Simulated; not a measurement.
# FeCuC6N6: from a guess to a relaxed structure, part 2 of 3

The task: take a trial cell of FeCuC6N6 to zero force and stress.

DFT PBE, scalar-relativistic, plane waves, PAW. The steps go on from the part before.

## (3) Coarse relaxation

The input, input.yaml:

```yaml
crystal:
  lattice:
    - [0.0, 5.117, 5.117]
    - [5.117, 0.0, 5.117]
    - [5.117, 5.117, 0.0]
  atoms:
    - { symbol: Fe, position: [0.5, 0.5, 0.5], spin: 4.0 }
    - { symbol: Cu, position: [0.0, 0.0, 0.0], spin: 1.0 }
    - { symbol: C, position: [0.81268321, 0.18731679, 0.18731679] }
    - { symbol: C, position: [0.18731679, 0.81268321, 0.18731679] }
    - { symbol: C, position: [0.18731679, 0.18731679, 0.81268321] }
    - { symbol: C, position: [0.18731679, 0.81268321, 0.81268321] }
    - { symbol: C, position: [0.81268321, 0.18731679, 0.81268321] }
    - { symbol: C, position: [0.81268321, 0.81268321, 0.18731679] }
    - { symbol: "N", position: [0.69835841, 0.30164159, 0.30164159] }
    - { symbol: "N", position: [0.30164159, 0.69835841, 0.30164159] }
    - { symbol: "N", position: [0.30164159, 0.30164159, 0.69835841] }
    - { symbol: "N", position: [0.30164159, 0.69835841, 0.69835841] }
    - { symbol: "N", position: [0.69835841, 0.30164159, 0.69835841] }
    - { symbol: "N", position: [0.69835841, 0.69835841, 0.30164159] }
basis:
  ecutwfc: 420
kpoints:
  mp_grid: { grid: [4, 4, 4] }
hamiltonian:
  xc: pbe
scf:
  occupations: { method: gaussian, width: 0.1 }
  lower_state_search: "off"
output:
  forces: true
  stress: true
  eigenvalues: true
  populations: true
magnetization:
  spin_polarized: true
relax:
  adjacent_minimum: "off"
  f_tol: 0.04
  max_steps: 70
  cell: { stress_tol: 0.4 }
```

On the command line:

```console
$ dft run input.yaml --threads 1 --pin off --max-ram 2560MiB --backend cpu --events-out ev --progress --plain --runs-dir out
```

Standard output:

```text
Warning: RAYON_NUM_THREADS=1 ignored (pool sized by the plan → 1); use --threads N
Engine: dft, x86_64-unknown-linux-gnu
Pseudopotentials: kind: paw
Pseudopotential: Fe, paw, valence charge 16, recommended cutoff 420 eV (normal), Fe.paw
Pseudopotential: Cu, paw, valence charge 19, recommended cutoff 420 eV (normal), Cu.paw
Pseudopotential: C, paw, valence charge 4, recommended cutoff 420 eV (normal), C.paw
Pseudopotential: N, paw, valence charge 5, recommended cutoff 420 eV (normal), N.paw
Functional definition: PBE
  parameter kappa = 0.804
  parameter beta = 0.06672455060314922
  exchange = pbe_x(kappa = kappa, mu = beta*pi^2/3)
  correlation = pbe_c(beta = beta)
Crystal: 14 atoms, lattice volume = 267.964 Å³
Basis set: ecut = 420 eV, 5209 PW (Γ), exchange–correlation on 100×100×100 points (8 copies of the dense FFT grid, shifted against one another)
Bands: 61, of which v1, the nominal top of the filled ones, is band 45 counted from 1 (44 counted from 0)
Symmetry: 48 space group operations
Space group: Fm-3m (ITA 225), of the structure as read, at distance tolerance 6.4e-5 Å
Magnetic group: BNS 225.116 (UNI 1618), of the structure as read, at distance tolerance 6.4e-5 Å
k-points: 8 of 64
Non-local potential: Fe, projectors of the file, l = 0: 3, l = 1: 2, l = 2: 3, l = 3: 1
Non-local potential: Cu, projectors of the file, l = 0: 3, l = 1: 2, l = 2: 3, l = 3: 1
Non-local potential: C, projectors of the file, l = 0: 2, l = 1: 2, l = 2: 1
Non-local potential: N, projectors of the file, l = 0: 2, l = 1: 2, l = 2: 1
PAW form: soft (Blöchl's): semilocal exchange-correlation on the pseudo side does not see the compensation charge
PAW one-centre angular grid: Fe, 590 points (default); XC on 64 Gauss nodes
PAW one-centre angular grid: Cu, 590 points (default); XC on 64 Gauss nodes
PAW one-centre angular grid: C, 110 points (default); XC on 64 Gauss nodes
PAW one-centre angular grid: N, 110 points (default); XC on 64 Gauss nodes
Initial density: superposition of atomic densities (chi_scale 0.1, normalization cell, long waves kept (reshape's long-wave potential 0.15 eV rms))
Starting moments: Σ|m| = 5 μB on 2 of 14 sites
Initial wavefunctions: pseudopotential atomic-orbital guess
Functional: x = pbe(κ = 0.804, μ = 0.2195149727645171), c = pbe(β = 0.06672455060314922)
SCF iter   1: F=—  HF=-14913.745764 eV  |F-HF|=—  |Δ(HF+E_count)|=         —  Δρ=9.57e-2 (↑7.30e-2 ↓9.57e-2)  dr2=6.21e1  dr2_m=3.85e0  M=3.000 μB ∫|m|=3.128 μB  β_m=0.30  ethr=3.10e-3  ⟨swp⟩=4.7  Hψ=3963  notcnv=0  defer=38
preconditioner: auto → none  [metal: Δε(μ)=0.019 eV  Ē_g=11.471 eV  σ=0.100 eV  W_gap=0.11  n_scr=58 (ndim 8)  ℏωp=19.4 eV  f_vac=0.308  D(μ)=13.20/eV (n_scr^D=112)  sad-step TF]
SCF iter   2: F=—  HF=-14914.755967 eV  |F-HF|=—  |Δ(HF+E_count)|=    1.01e0  Δρ=9.74e-2 (↑9.74e-2 ↓9.25e-2)  dr2=1.00e2  dr2_m=2.44e0  M=3.000 μB ∫|m|=3.384 μB  β_m=0.30  ethr=3.10e-3  ⟨swp⟩=4.0  Hψ=2151  notcnv=0  defer=157
preconditioner: auto → Resta (q_TF=auto, 2.270 Å⁻¹)  ε∞=3.7  [insulator: Δε(μ)=1.872 eV  Ē_g=11.838 eV  σ=0.100 eV  W_gap=1.00  n_scr=58 (ndim 8)  ℏωp=19.4 eV  f_vac=0.304  D(μ)=0.00/eV (n_scr^D=0)  ε∞_Penn≈3.7]
spin=Collinear: Resta preconditioning applied to the charge; magnetization (m = ρ↑ − ρ↓) channel mixes plain (no charge-response kernel on spin).
SCF iter   3: F=—  HF=-14908.184311 eV  |F-HF|=—  |Δ(HF+E_count)|=    6.57e0  Δρ=5.88e-2 (↑4.92e-2 ↓5.88e-2)  dr2=3.34e1  dr2_m=9.45e-1  M=2.997 μB ∫|m|=3.034 μB  β_m=0.30  ethr=3.10e-3  ⟨swp⟩=3.5  Hψ=2039  notcnv=0  defer=182
SCF iter   4: F=—  HF=-14906.175055 eV  |F-HF|=—  |Δ(HF+E_count)|=    2.01e0  Δρ=7.13e-2 (↑5.41e-2 ↓7.13e-2)  dr2=4.88e1  dr2_m=8.29e-1  M=3.000 μB ∫|m|=3.646 μB  β_m=0.30  ethr=3.10e-3  ⟨swp⟩=3.0  Hψ=1966  notcnv=0  defer=172
SCF iter   5: F=—  HF=-14906.458530 eV  |F-HF|=—  |Δ(HF+E_count)|=   2.83e-1  Δρ=5.42e-2 (↑4.11e-2 ↓5.42e-2)  dr2=2.94e1  dr2_m=5.95e-1  M=2.796 μB ∫|m|=2.843 μB  β_m=0.30  ethr=3.10e-3  ⟨swp⟩=3.0  Hψ=1932  notcnv=0  defer=160
SCF iter   6: F=—  HF=-14905.411940 eV  |F-HF|=—  |Δ(HF+E_count)|=    1.05e0  Δρ=4.30e-2 (↑1.88e-2 ↓4.30e-2)  dr2=1.46e1  dr2_m=4.79e-1  M=2.635 μB ∫|m|=2.701 μB  β_m=0.30  ethr=3.10e-3  ⟨swp⟩=2.0  Hψ=1659  notcnv=0  defer=180
SCF iter   7: F=—  HF=-14904.921065 eV  |F-HF|=—  |Δ(HF+E_count)|=   4.91e-1  Δρ=2.12e-2 (↑1.05e-2 ↓2.12e-2)  dr2=9.02e-1  dr2_m=5.38e-1  M=2.556 μB ∫|m|=2.720 μB  β_m=0.30  ethr=3.10e-3  ⟨swp⟩=2.1  Hψ=992  notcnv=0  defer=176
SCF iter   8: F=—  HF=-14905.001615 eV  |F-HF|=—  |Δ(HF+E_count)|=   8.06e-2  Δρ=3.23e-2 (↑6.74e-3 ↓3.23e-2)  dr2=2.97e0  dr2_m=8.17e-1  M=2.400 μB ∫|m|=2.593 μB  β_m=0.30  ethr=1.01e-3  ⟨swp⟩=2.2  Hψ=1143  notcnv=0  defer=155
SCF iter   9: F=—  HF=-14905.056915 eV  |F-HF|=—  |Δ(HF+E_count)|=   5.53e-2  Δρ=2.53e-2 (↑1.22e-2 ↓2.53e-2)  dr2=7.45e-1  dr2_m=8.32e-1  M=2.468 μB ∫|m|=2.727 μB  β_m=0.30  ethr=1.01e-3  ⟨swp⟩=2.0  Hψ=954  notcnv=0  defer=155
SCF iter  10: F=—  HF=-14905.205149 eV  |F-HF|=—  |Δ(HF+E_count)|=   1.48e-1  Δρ=2.54e-2 (↑2.54e-2 ↓8.78e-3)  dr2=3.55e0  dr2_m=2.94e-1  M=2.997 μB ∫|m|=3.294 μB  β_m=0.30  ethr=8.37e-4  ⟨swp⟩=2.0  Hψ=1012  notcnv=0  defer=155
SCF iter  11: F=—  HF=-14905.212998 eV  |F-HF|=—  |Δ(HF+E_count)|=   7.85e-3  Δρ=1.58e-2 (↑1.58e-2 ↓1.41e-2)  dr2=1.71e-2  dr2_m=5.46e-1  M=2.749 μB ∫|m|=3.074 μB  β_m=0.30  ethr=8.37e-4  ⟨swp⟩=2.0  Hψ=1106  notcnv=0  defer=155
SCF iter  12: F=—  HF=-14905.282458 eV  |F-HF|=—  |Δ(HF+E_count)|=   6.95e-2  Δρ=1.79e-2 (↑1.03e-2 ↓1.79e-2)  dr2=2.19e-1  dr2_m=4.82e-1  M=2.400 μB ∫|m|=2.766 μB  β_m=0.30  ethr=1.92e-5  ⟨swp⟩=1.6  Hψ=1271  notcnv=0  defer=155
SCF iter  13: F=—  HF=-14905.324538 eV  |F-HF|=—  |Δ(HF+E_count)|=   4.21e-2  Δρ=1.13e-2 (↑1.11e-2 ↓1.13e-2)  dr2=3.29e-3  dr2_m=3.06e-1  M=2.522 μB ∫|m|=2.897 μB  β_m=0.30  ethr=1.92e-5  ⟨swp⟩=2.2  Hψ=1234  notcnv=0  defer=155
SCF iter  14: F=—  HF=-14905.360355 eV  |F-HF|=—  |Δ(HF+E_count)|=   3.58e-2  Δρ=1.29e-2 (↑8.56e-3 ↓1.29e-2)  dr2=9.02e-2  dr2_m=2.77e-1  M=2.309 μB ∫|m|=2.711 μB  β_m=0.30  ethr=3.69e-6  ⟨swp⟩=2.0  Hψ=1575  notcnv=0  defer=155
SCF iter  15: F=—  HF=-14905.385719 eV  |F-HF|=—  |Δ(HF+E_count)|=   2.54e-2  Δρ=1.19e-2 (↑7.15e-3 ↓1.19e-2)  dr2=1.16e-1  dr2_m=2.19e-1  M=2.215 μB ∫|m|=2.629 μB  β_m=0.30  ethr=3.69e-6  ⟨swp⟩=2.0  Hψ=1532  notcnv=0  defer=155
Mixer restart at iter 15: flushing history
spin-set hold released at iteration 15 (site moments' squared step at or under half its running peak, from the soft ceiling on): the magnetisation degrees of freedom join the quasi-Newton model from the next iteration; the mixer history was flushed
SCF iter  16: F=—  HF=-14905.487106 eV  |F-HF|=—  |Δ(HF+E_count)|=   1.01e-1  Δρ=1.78e-2 (↑1.78e-2 ↓1.02e-2)  dr2=2.22e0  dr2_m=1.28e-1  M=2.997 μB ∫|m|=3.373 μB  β_m=0.16  ethr=3.69e-6  ⟨swp⟩=3.0  Hψ=1892  notcnv=0  defer=155  recentre
SCF iter  17: F=—  HF=-14905.458994 eV  |F-HF|=—  |Δ(HF+E_count)|=   2.81e-2  Δρ=2.79e-2 (↑1.23e-2 ↓2.79e-2)  dr2=2.96e0  dr2_m=6.42e-1  M=1.455 μB ∫|m|=1.941 μB  β_m=0.00  ethr=3.69e-6  ⟨swp⟩=3.0  Hψ=2265  notcnv=0  defer=155
SCF iter  18: F=—  HF=-14905.405828 eV  |F-HF|=—  |Δ(HF+E_count)|=   5.32e-2  Δρ=1.02e-2 (↑1.02e-2 ↓2.22e-3)  dr2=2.65e-1  dr2_m=8.71e-2  M=2.617 μB ∫|m|=3.010 μB  β_m=0.02  ethr=3.69e-6  ⟨swp⟩=2.8  Hψ=1655  notcnv=0  defer=155
SCF iter  19: F=—  HF=-14905.461416 eV  |F-HF|=—  |Δ(HF+E_count)|=   5.56e-2  Δρ=2.39e-2 (↑1.09e-2 ↓2.39e-2)  dr2=2.20e0  dr2_m=4.75e-1  M=1.490 μB ∫|m|=1.977 μB  β_m=0.01  ethr=3.69e-6  ⟨swp⟩=2.1  Hψ=1919  notcnv=0  defer=161  recentre
SCF iter  20: F=—  HF=-14905.501667 eV  |F-HF|=—  |Δ(HF+E_count)|=   4.03e-2  Δρ=3.00e-2 (↑1.51e-2 ↓3.00e-2)  dr2=3.86e0  dr2_m=7.22e-1  M=1.264 μB ∫|m|=1.792 μB  β_m=0.00  ethr=3.69e-6  ⟨swp⟩=2.0  Hψ=1476  notcnv=0  defer=161
SCF iter  21: F=—  HF=-14905.497900 eV  |F-HF|=—  |Δ(HF+E_count)|=   3.77e-3  Δρ=2.71e-2 (↑1.49e-2 ↓2.71e-2)  dr2=3.24e0  dr2_m=6.08e-1  M=1.290 μB ∫|m|=1.829 μB  β_m=0.00  ethr=3.69e-6  ⟨swp⟩=2.0  Hψ=1362  notcnv=0  defer=161
SCF iter  22: F=—  HF=-14905.451240 eV  |F-HF|=—  |Δ(HF+E_count)|=   4.67e-2  Δρ=8.61e-3 (↑8.61e-3 ↓6.37e-3)  dr2=6.46e-1  dr2_m=3.95e-2  M=2.621 μB ∫|m|=3.007 μB  β_m=0.02  ethr=3.69e-6  ⟨swp⟩=3.0  Hψ=2040  notcnv=0  defer=161
SCF iter  23: F=—  HF=-14905.447353 eV  |F-HF|=—  |Δ(HF+E_count)|=   3.89e-3  Δρ=4.12e-3 (↑1.11e-3 ↓4.12e-3)  dr2=3.53e-2  dr2_m=1.23e-2  M=2.061 μB ∫|m|=2.493 μB  β_m=0.05  ethr=3.69e-6  ⟨swp⟩=2.5  Hψ=1892  notcnv=0  defer=164
SCF iter  24: F=—  HF=-14905.446731 eV  |F-HF|=—  |Δ(HF+E_count)|=   6.21e-4  Δρ=1.93e-3 (↑1.93e-3 ↓1.86e-3)  dr2=4.33e-2  dr2_m=2.13e-3  M=2.204 μB ∫|m|=2.618 μB  β_m=0.07  ethr=3.69e-6  ⟨swp⟩=2.0  Hψ=1514  notcnv=0  defer=164
SCF iter  25: F=—  HF=-14905.445878 eV  |F-HF|=—  |Δ(HF+E_count)|=   8.53e-4  Δρ=1.07e-3 (↑1.07e-3 ↓9.51e-4)  dr2=1.19e-2  dr2_m=5.71e-4  M=2.141 μB ∫|m|=2.559 μB  β_m=0.26  ethr=3.69e-6  ⟨swp⟩=1.9  Hψ=841  notcnv=0  defer=164
SCF iter  26: F=—  HF=-14905.445820 eV  |F-HF|=—  |Δ(HF+E_count)|=   5.84e-5  Δρ=6.04e-4 (↑5.48e-4 ↓6.04e-4)  dr2=3.17e-3  dr2_m=3.24e-4  M=2.094 μB ∫|m|=2.512 μB  β_m=0.49  ethr=3.69e-6  ⟨swp⟩=1.5  Hψ=824  notcnv=0  defer=164
SCF iter  27: F=—  HF=-14905.445825 eV  |F-HF|=—  |Δ(HF+E_count)|=   5.57e-6  Δρ=5.30e-4 (↑4.05e-4 ↓5.30e-4)  dr2=1.61e-3  dr2_m=2.20e-4  M=2.083 μB ∫|m|=2.500 μB  β_m=0.46  ethr=3.56e-6  ⟨swp⟩=1.0  Hψ=800  notcnv=0  defer=164
SCF iter  28: F=—  HF=-14905.445808 eV  |F-HF|=—  |Δ(HF+E_count)|=   1.75e-5  Δρ=1.23e-4 (↑9.42e-5 ↓1.23e-4)  dr2=9.44e-5  dr2_m=8.04e-6  M=2.055 μB ∫|m|=2.475 μB  β_m=0.38  ethr=1.81e-6  ⟨swp⟩=1.0  Hψ=800  notcnv=0  defer=164
SCF iter  29: F=—  HF=-14905.445610 eV  |F-HF|=—  |Δ(HF+E_count)|=   1.97e-4  Δρ=3.07e-5 (↑2.41e-5 ↓3.07e-5)  dr2=3.96e-6  dr2_m=9.60e-7  M=2.060 μB ∫|m|=2.480 μB  β_m=0.66  ethr=1.06e-7  ⟨swp⟩=1.5  Hψ=814  notcnv=0  defer=164
SCF iter  30: F=—  HF=-14905.445611 eV  |F-HF|=—  |Δ(HF+E_count)|=   4.38e-7  Δρ=1.18e-5 (↑1.18e-5 ↓1.16e-5)  dr2=1.02e-6  dr2_m=4.99e-8  M=2.061 μB ∫|m|=2.481 μB  β_m=0.64  ethr=4.45e-9  ⟨swp⟩=2.0  Hψ=1283  notcnv=0  defer=164
SCF iter  31: F=—  HF=-14905.445611 eV  |F-HF|=—  |Δ(HF+E_count)|=   5.48e-8  Δρ=2.96e-5 (↑1.96e-5 ↓2.96e-5)  dr2=5.20e-6  dr2_m=6.50e-7  M=2.060 μB ∫|m|=2.480 μB  β_m=0.58  ethr=1.15e-9  ⟨swp⟩=2.1  Hψ=1125  notcnv=0  defer=164  recentre
SCF iter  32: F=—  HF=-14905.445611 eV  |F-HF|=—  |Δ(HF+E_count)|=   6.07e-9  Δρ=3.23e-5 (↑1.89e-5 ↓3.23e-5)  dr2=5.43e-6  dr2_m=7.93e-7  M=2.062 μB ∫|m|=2.482 μB  β_m=0.38  ethr=1.15e-9  ⟨swp⟩=1.9  Hψ=843  notcnv=0  defer=164
SCF iter  33: F=—  HF=-14905.445611 eV  |F-HF|=—  |Δ(HF+E_count)|=   7.32e-8  Δρ=1.60e-5 (↑9.92e-6 ↓1.60e-5)  dr2=1.41e-6  dr2_m=1.93e-7  M=2.061 μB ∫|m|=2.482 μB  β_m=0.69  ethr=1.15e-9  ⟨swp⟩=1.0  Hψ=800  notcnv=0  defer=164
SCF iter  34: F=-14905.445611 eV  HF=-14905.445611 eV  |F-HF|=5.31e-8  |Δ(HF+E_count)|=   2.15e-8  Δρ=2.92e-6 (↑1.71e-6 ↓2.92e-6)  dr2=5.45e-8  dr2_m=4.32e-9  M=2.061 μB ∫|m|=2.481 μB  ethr=1.12e-10  ⟨swp⟩=9.1  Hψ=4326  notcnv=0
SCF 1 converged in 34 iterations: F = -14905.445611 eV  dr2 = 5.45e-8
relax step   1: F+E_penalty+E_count = -14905.44561070 eV  Δ(F+E_penalty+E_count) = +0.000e0 eV  max|allowed force component| = 1.951e0 eV/Å  Δτ_max = 0.0000 Å  P = -1.738 GPa  Ω = 267.964 Å³  (34 SCF iters, dr2 threshold 1.00e-7 eV, accepted)
[... 24 lines left out ...]
relax step   2: F+E_penalty+E_count = -14906.07764442 eV  Δ(F+E_penalty+E_count) = -6.320e-1 eV  max|allowed force component| = 7.740e-1 eV/Å  Δτ_max = 0.0519 Å  P = -0.176 GPa  Ω = 262.444 Å³  energy of the carried Pulay correction = +1.167e-2 eV  (15 SCF iters, dr2 threshold 1.40e-6 eV, accepted)
[... 44 lines left out ...]
relax step   4: F+E_penalty+E_count = -14906.37279944 eV  Δ(F+E_penalty+E_count) = -3.530e-2 eV  max|allowed force component| = 5.522e-2 eV/Å  Δτ_max = 0.0185 Å  P = -0.048 GPa  Ω = 264.031 Å³  energy of the carried Pulay correction = +8.293e-3 eV  (14 SCF iters, dr2 threshold 1.40e-6 eV, accepted)
[... 30 lines left out ...]
relax step   6: F+E_penalty+E_count = -14906.36600742 eV  Δ(F+E_penalty+E_count) = +8.036e-3 eV  max|allowed force component| = 1.641e-2 eV/Å  Δτ_max = 0.0000 Å  P = -0.041 GPa  Ω = 264.149 Å³  stress off target by 4.07e-2 GPa  SCF on the basis re-selected at this cell (its energy is not comparable with the rows above)  (7 SCF iters)
[... 1 line left out ...]
SCF converged after 7 iterations
Magnetization: 2.8143 μB (45.9072 up, 43.0928 down)
Absolute magnetization: 3.2851 μB (∫|ρ↑−ρ↓|, with the PAW one-centre terms)
Spin contamination: 0.0162 ħ² per cell (⟨S²⟩ above its minimum at these occupations)
Per-site moments (μB) at R_I (Å): [(0.797684257466977, 0.7837603577501641), (0.7879973089456344, 0.8368243150531096), (0.06528203820893297, 0.4801132561362052), (0.06528203820893301, 0.48011325613620504), (0.06528203820893318, 0.48011325613620537), (0.06528203820893341, 0.4801132561362056), (0.0652820382089334, 0.4801132561362056), (0.0652820382089334, 0.4801132561362056), (-0.005545307592499632, 0.4801132561362052), (-0.0055453075924995964, 0.48011325613620504), (-0.0055453075924996225, 0.48011325613620537), (-0.005545307592499588, 0.4801132561362056), (-0.005545307592499562, 0.4801132561362056), (-0.005545307592499561, 0.4801132561362056)]
Free energy (F): -14906.366007 eV
Harris-Foulkes:  -14906.366007 eV  (|F-HF|=2.06e-9)
Internal energy: -14906.303727 eV  (E = F + TS)
E sigma→0 (E₀):  -14906.334867 eV
Entropy (-TS):   -0.062281 eV (-4.449 meV/atom)
Fermi energy:    0.208803 eV
--- Per-component energies (eV) ---
  E_band       = -1588.928799
  E_kinetic    = 1925.305702
  E_local      = -16405.361154  (includes V_loc(G=0)·N_el)
  E_nonlocal   = 1034.449437
  E_hartree    = 6885.032659
  E_xc         = -835.846585
  E_vxc        = -1054.040573  (∫ρ·V_xc dr)
  E_paw        = -4363.584692  (= ΣΔE_a)
  E_vpaw       = -859.347177  (= ΣTr[D̂ρ^β])
  E_aug_tail   = 0.001798  (compensation charges beyond the density's cutoff)
  E_ewald      = -3146.300892
  E_smearing   = -0.062281  (= −TS)
  E_closure    = 0.000000  (closes the sum)
  Σ components = -14906.366007   (vs F -14906.366007, Δ=0.00e0)
--- Forces (eV/Å), atoms counted from 1 ---
  atom   1  Fe     0.00000000    -0.00000000     0.00000000
  atom   2  Cu     0.00000000     0.00000000     0.00000000
  atom   3  C      0.01641030     0.00000000    -0.00000000
  atom   4  C     -0.00000000     0.01641030    -0.00000000
  atom   5  C      0.00000000    -0.00000000     0.01641030
  atom   6  C     -0.01641030    -0.00000000     0.00000000
  atom   7  C      0.00000000    -0.01641030     0.00000000
  atom   8  C     -0.00000000    -0.00000000    -0.01641030
  atom   9  N     -0.00007496     0.00000000     0.00000000
  atom  10  N      0.00000000    -0.00007496     0.00000000
  atom  11  N      0.00000000    -0.00000000    -0.00007496
  atom  12  N      0.00007496    -0.00000000    -0.00000000
  atom  13  N      0.00000000     0.00007496    -0.00000000
  atom  14  N      0.00000000    -0.00000000     0.00007496
  max |Σ_I F_I| component: 1.88e-17 eV/Å
--- Stress (GPa, compression-positive) ---
       -0.040704      -0.000000      -0.000000
       -0.000000      -0.040704      -0.000000
       -0.000000      -0.000000      -0.040704
  P = ⅓ Tr σ = -0.0407 GPa (-0.407 kbar)
--- Band table (eV; the first three rows and the last of 16) ---
[... 4 lines left out ...]
--- Relaxed structure (5 steps of the walk, 5 accepted, 1 SCFs on fresh bases) ---
  F+E_penalty+E_count = -14906.36600742 eV   max|allowed force component| = 1.641e-2 eV/Å   (the final SCF, on the basis selected at the relaxed cell)
  cell:  # Å, volume = 264.1490 Å³
    - [3.025377144531756e-33, 5.092601039853285, 5.092601039853285]
    - [5.092601039853285, 3.152761445354146e-33, 5.092601039853285]
    - [5.092601039853285, 5.092601039853285, -3.0190079294906363e-33]
  atoms:
    - { symbol: Fe, position: [0.5, 0.5, 0.5] }
    - { symbol: Cu, position: [1.1502186703830333e-19, -6.1143203004570935e-19, 5.266790753859052e-19] }
    - { symbol: C, position: [0.8008223115934677, 0.19917768840653227, 0.19917768840653227] }
    - { symbol: C, position: [0.19917768840653227, 0.8008223115934677, 0.19917768840653227] }
    - { symbol: C, position: [0.19917768840653224, 0.19917768840653224, 0.8008223115934677] }
    - { symbol: C, position: [0.19917768840653205, 0.800822311593468, 0.8008223115934681] }
    - { symbol: C, position: [0.800822311593468, 0.19917768840653205, 0.8008223115934681] }
    - { symbol: C, position: [0.800822311593468, 0.800822311593468, 0.19917768840653205] }
    - { symbol: N, position: [0.6865476104281778, 0.3134523895718222, 0.3134523895718222] }
    - { symbol: N, position: [0.31345238957182214, 0.6865476104281778, 0.3134523895718222] }
    - { symbol: N, position: [0.3134523895718222, 0.3134523895718222, 0.6865476104281778] }
    - { symbol: N, position: [0.313452389571822, 0.686547610428178, 0.686547610428178] }
    - { symbol: N, position: [0.686547610428178, 0.313452389571822, 0.686547610428178] }
    - { symbol: N, position: [0.686547610428178, 0.686547610428178, 0.313452389571822] }
--- Löwdin populations: 14 sites ---
  site symbol       q [e]    m [muB]
     0     Fe     15.1236     0.9055
     1     Cu     17.7804     0.5786
     2      C      4.0707     0.2540
     3      C      4.0707     0.2540
     4      C      4.0707     0.2540
     5      C      4.0707     0.2540
     6      C      4.0707     0.2540
     7      C      4.0707     0.2540
     8      N      5.1463    -0.0392
     9      N      5.1463    -0.0392
    10      N      5.1463    -0.0392
    11      N      5.1463    -0.0392
    12      N      5.1463    -0.0392
    13      N      5.1463    -0.0392
  spilling = 0.008919 (of n_electrons = 89.000000)
```

Wall time 57 s (1 thread of AMD EPYC 9R45 (Zen 5), shared host); peak memory 0.78 GiB.

The steps of the relaxation:

```csv
step,energy from step 1 (eV/cell),largest force component (eV/Å),pressure (GPa),volume (Å³)
1,0.0000,1.9508,-1.74,267.96
2,-0.6320,0.7740,-0.18,262.44
3,-0.8919,0.5282,1.49,257.22
4,-0.9272,0.0552,-0.05,264.03
5,-0.9284,0.0169,0.00,264.15
6,-0.9204,0.0164,-0.04,264.15
```

Step 1 is the start. Step 6 repeats the geometry before it on a plane-wave basis chosen anew for that cell, so its energy need not be comparable with the rows above.

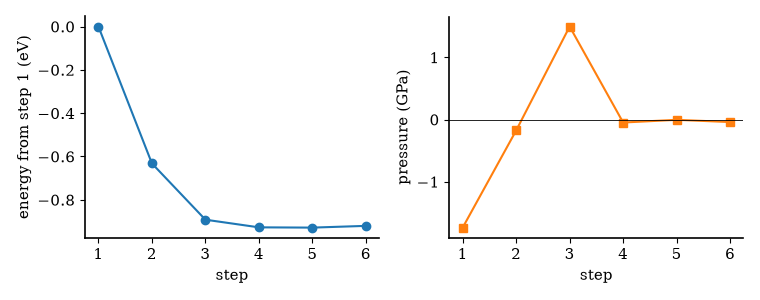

Energy and pressure along the relaxation.

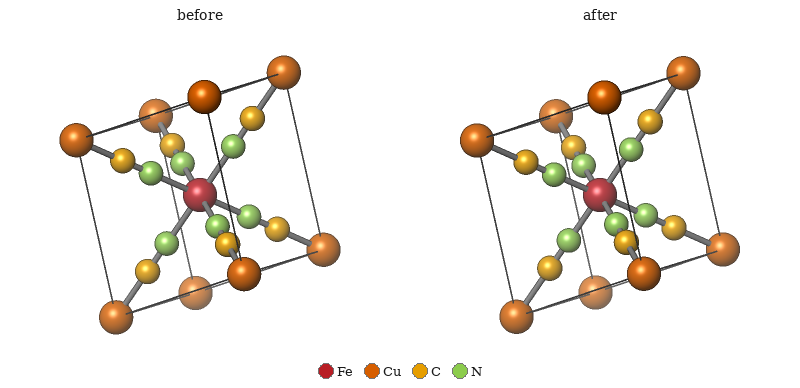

The structure before (left) and after (right) the relaxation, drawn at the same scale.

|  | before | after | change |
| --- | --- | --- | --- |
| a (Å) | 7.237 | 7.202 | -0.5 % |
| b (Å) | 7.237 | 7.202 | -0.5 % |
| c (Å) | 7.237 | 7.202 | -0.5 % |
| volume (Å³/atom) | 19.14 | 18.87 | -1.4 % |
| shortest distance (Å) | 1.170 | 1.164 | -0.5 % |
| space group (0.01 Å) | Fm-3m | Fm-3m | same |

The run keeps the 48 symmetry operations of the start, so it could not have lowered the symmetry.

Per atom:

```csv
atom,moment in the atom's sphere (μB),Löwdin electrons
Fe1,0.80,15.12
Cu2,0.79,17.78
C3,0.07,4.07
C4,0.07,4.07
C5,0.07,4.07
C6,0.07,4.07
C7,0.07,4.07
C8,0.07,4.07
N9,-0.01,5.15
N10,-0.01,5.15
N11,-0.01,5.15
N12,-0.01,5.15
N13,-0.01,5.15
N14,-0.01,5.15
```

The Löwdin counts miss 0.79 of the 89 electrons, which the atomic orbitals do not span, so they are no charges.

(Part 2 of 3 ends here.)
